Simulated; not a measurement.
# Electrostatic potential of blue phosphorene monolayer

Blue phosphorene monolayer between vacuum on both sides (PBE-D3(BJ), 18 × 18 k-points in the plane). The curve is the electrostatic potential energy of an electron, averaged over planes parallel to the surface; zero is the valence edge.

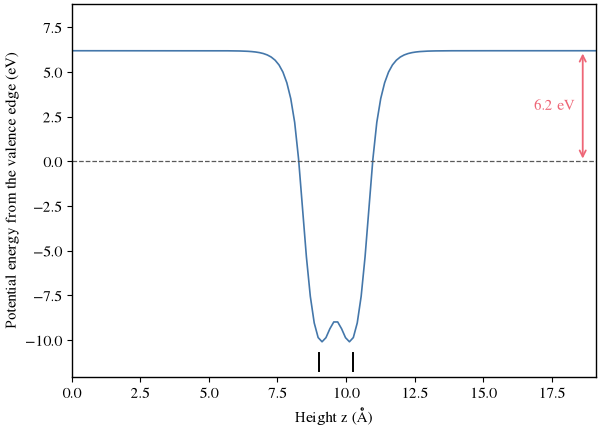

Away from the layers the potential is flat, and its height above the valence edge is the ionisation energy: 6.2 eV on both faces. The ticks at the foot mark the two atomic layers, 1.2 Å from the first to the last. Near the atoms the curve depends on how their cores are smoothed; only its flat parts count here. PBE puts the valence edge too high as a rule, so measured ionisation energies tend to be larger.

Values given without a source come from calculations.

Run time: 4.7 s on 2 threads of Arm Neoverse V2, shared host (SCF, bands and DOS, PBE-D3(BJ), P, 2 atoms, k-mesh 18×18×1, cutoff 420 eV).
